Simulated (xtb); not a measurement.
**GFN0-xTB run of C2H10AlBS (SMILES [BH3-][S+](C)[CH2][AlH2])**

Aim: the energy change on altering one bond length of C2H10AlBS at GFN0-xTB, from 2 runs. 

The results are computed with xtb 6.7.1.

16 further runs of the same task are left out: 16 set aside as unsound or not needed.

### Step 1. The system as given

C2H10AlBS has 15 atoms, charge 0, and is taken as a singlet. SMILES: `[BH3-][S+](C)[CH2][AlH2]`. Geometry: a GFN2-xTB relaxation, a rough one for these elements and not checked as a minimum. This is one conformer, not always the lowest.

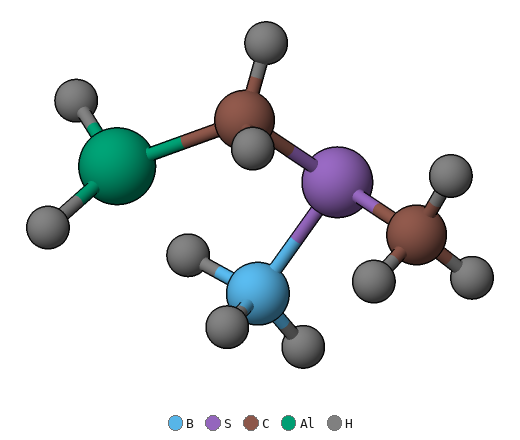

Viewed from a chosen angle; boron blue, sulfur purple, carbon brown, aluminium teal, hydrogen grey.

### Step 2. Energy and forces at GFN0-xTB

struc.tmol reads:

```
$coord
     -2.159503426177     -1.680155497405     -0.822087555996  b
      1.462931479379     -1.254740352229     -0.999891887062  s
      2.463824921287     -2.621050134856      2.010044986981  c
      1.499705549764      2.132385856289     -0.289581631338  c
     -1.930903256881      3.288501402074     -1.659122845638  al
     -2.808435377374     -0.853986132980      1.173293156258  h
     -2.686850398515     -3.801429764081     -1.236655673216  h
     -2.936955651110     -0.223724675894     -2.504813080930  h
      2.381924191046     -4.660442568552      1.810697778094  h
      1.196102150582     -2.009289096531      3.501171180139  h
      4.391931383504     -2.035197241699      2.396380595899  h
      1.609271870470      2.289119741065      1.776153584536  h
      3.295153238032      2.854147852329     -1.024420532160  h
     -1.971702443912      4.212860935934     -4.440686317519  h
     -3.806494230095      4.362961882013      0.309518241952  h
$end
```

On the command line:

```sh
xtb struc.tmol --gfn0 --grad --json --chrg 0 --uhf 0 > struc.out 2> xtb.err
```

What it wrote:

```text
* xtb version 6.7.1
[...]
[WARNING] Please study the warnings concerning your input carefully
-1- prog_main_parseArguments: The use of '--gfn0' is discouraged, please use '--gfn 0' next time
########################################################################
[...]
          :  # basis functions                  52          :
[...]
          :  # electrons                        30          :
[...]
 Zeroth order Hamiltonian       ...        0 min,  0.001 sec ( 11.710%)
[...]
         ::                     SUMMARY                     ::
         :::::::::::::::::::::::::::::::::::::::::::::::::::::
         :: total energy             -15.802907158473 Eh    ::
         :: gradient norm              0.039339487920 Eh/a0 ::
         :: HOMO-LUMO gap              5.138814101556 eV    ::
         ::.................................................::
         :: H0 energy                -15.913185092625 Eh    ::
         :: repulsion energy           0.163370136355 Eh    ::
         :: electrostat energy        -0.048548087847 Eh    ::
         :: -> Gsolv                   0.000000000000 Eh    ::
         ::    -> Gsasa                0.000000000000 Eh    ::
         ::    -> Gshift               0.000000000000 Eh    ::
         :: dispersion energy         -0.004544114294 Eh    ::
         :: short-range corr.         -0.000000000062 Eh    ::
         :: add. restraining           0.000000000000 Eh    ::
         :: total charge               0.000000000000 e     ::
         :::::::::::::::::::::::::::::::::::::::::::::::::::::
[...]
        15        2.0000           -0.4127863             -11.2325 (HOMO)
        16                         -0.2239384              -6.0937 (LUMO)
[...]
     #   Z          covCN         q      C6AA      α(0)
     1   5 b        3.906    -0.307    43.275    10.493
     2  16 s        3.061     0.199   130.788    19.282
     3   6 c        3.743    -0.474    35.045     8.546
     4   6 c        3.642    -0.410    33.394     8.398
     5  13 al       3.439     0.267   140.712    23.099
     6   1 h        0.930     0.086     1.922     2.168
     7   1 h        0.936     0.088     1.899     2.154
     8   1 h        1.243     0.056     2.227     2.330
     9   1 h        0.925     0.128     1.549     1.946
    10   1 h        0.925     0.134     1.504     1.918
    11   1 h        0.925     0.129     1.543     1.942
    12   1 h        0.924     0.123     1.593     1.974
    13   1 h        0.924     0.114     1.662     2.016
    14   1 h        0.880    -0.066     4.526     3.330
[...]
          | TOTAL ENERGY              -15.802907158473 Eh   |
          | GRADIENT NORM               0.039339487920 Eh/α |
          | HOMO-LUMO GAP               5.138814101556 eV   |
           -------------------------------------------------
[...]
```

Standard error:

```text
normal termination of xtb
```

It took 0.039 s on 1 thread of Intel Xeon Platinum 8375C at 2.90GHz (Ice Lake), shared host.

### Step 3. The distorted shape

detailed.inp reads:

```
$chrg 0
$spin 0
$end
```

start.xyz reads:

```xyz
15

B     -1.30164600    -0.67220700    -0.91283900
S      0.61526400    -0.44708700    -1.00692900
C      1.30380000    -1.38700000     1.06367000
C      0.63472400     1.34530300    -0.63104900
Al    -1.18067600     1.95709300    -1.35577900
H     -1.64504600    -0.23501700     0.14307100
H     -1.58070600    -1.79473700    -1.13221900
H     -1.71305600     0.09850300    -1.80329900
H      1.26046000    -2.46620000     0.95818000
H      0.63295000    -1.06327000     1.85274000
H      2.32411000    -1.07698000     1.26811000
H      0.69270400     1.42824300     0.46209100
H      1.58483400     1.72724300    -1.01990900
H     -1.20226600     2.44624300    -2.82771900
H     -2.17319600     2.52567300    -0.31401900
```

On the command line:

```sh
xtb start.xyz --gfn 0 --grad -I detailed.inp > start.out
```

What it wrote:

```text
* xtb version 6.7.1
[...]
          :  # basis functions                  52          :
[...]
          :  # electrons                        30          :
[...]
 Zeroth order Hamiltonian       ...        0 min,  0.000 sec (  9.879%)
[...]
         ::                     SUMMARY                     ::
         :::::::::::::::::::::::::::::::::::::::::::::::::::::
         :: total energy             -15.757718923966 Eh    ::
         :: gradient norm              0.064024406014 Eh/a0 ::
         :: HOMO-LUMO gap              2.583991420835 eV    ::
         ::.................................................::
         :: H0 energy                -15.860169643790 Eh    ::
         :: repulsion energy           0.157149754284 Eh    ::
         :: electrostat energy        -0.050247820610 Eh    ::
         :: -> Gsolv                   0.000000000000 Eh    ::
         ::    -> Gsasa                0.000000000000 Eh    ::
         ::    -> Gshift               0.000000000000 Eh    ::
         :: dispersion energy         -0.004451213789 Eh    ::
         :: short-range corr.         -0.000000000060 Eh    ::
         :: add. restraining           0.000000000000 Eh    ::
         :: total charge              -0.000000000000 e     ::
         :::::::::::::::::::::::::::::::::::::::::::::::::::::
[...]
        15        2.0000           -0.4163322             -11.3290 (HOMO)
        16                         -0.3213723              -8.7450 (LUMO)
[...]
     #   Z          covCN         q      C6AA      α(0)
     1   5 B        3.906    -0.299    42.953    10.454
     2  16 S        2.552     0.129   133.454    19.477
     3   6 C        3.236    -0.535    46.132    10.996
     4   6 C        3.642    -0.384    32.615     8.300
     5  13 Al       3.439     0.267   140.721    23.100
     6   1 H        0.930     0.089     1.884     2.146
     7   1 H        0.936     0.093     1.850     2.126
     8   1 H        1.243     0.059     2.191     2.311
     9   1 H        0.925     0.157     1.343     1.812
    10   1 H        0.925     0.158     1.340     1.810
    11   1 H        0.925     0.157     1.346     1.815
    12   1 H        0.924     0.122     1.598     1.977
    13   1 H        0.924     0.114     1.662     2.016
    14   1 H        0.880    -0.063     4.452     3.303
[...]
          | TOTAL ENERGY              -15.757718923966 Eh   |
          | GRADIENT NORM               0.064024406014 Eh/α |
          | HOMO-LUMO GAP               2.583991420835 eV   |
           -------------------------------------------------
[...]
```

Standard error:

```text
normal termination of xtb
```

Run time: 0.038 s. Hardware: 1 thread of Intel Xeon Platinum 8375C at 2.90GHz (Ice Lake), shared host.

### Step 4. What came out

At GFN0-xTB:

| quantity | value |
| --- | --- |
| first shape: total energy | -15.80291 Eh |
| first shape: dipole moment | 7.05 D |
| first shape: HOMO energy | -11.23 eV |
| first shape: LUMO energy | -6.09 eV |
| first shape: HOMO–LUMO gap | 5.14 eV |
| first shape: dispersion energy | -11.93 kJ/mol |
| first shape: largest force on an atom | 1.263 eV/Å |
| first shape: mean polarisability (D4 model) | 92.9 bohr³ |
| distorted shape: total energy | -15.75772 Eh |
| distorted shape: dipole moment | 5.78 D |
| distorted shape: HOMO energy | -11.33 eV |
| distorted shape: LUMO energy | -8.74 eV |
| distorted shape: HOMO–LUMO gap | 2.58 eV |
| distorted shape: dispersion energy | -11.69 kJ/mol |
| distorted shape: largest force on an atom | 2.227 eV/Å |
| distorted shape: mean polarisability (D4 model) | 95.0 bohr³ |
| energy change with the S2–C3 bond stretched from 1.828 to 2.376 Å | 1.230 eV |

In words: With the S2–C3 bond stretched from 1.828 to 2.376 Å the energy rises by 1.23 eV (119 kJ/mol). The first shape isn't relaxed at this level, so the change isn't measured from a minimum. The largest force (first shape) is 1.26 eV/Å: the shape isn't a stationary point for this species at this level.
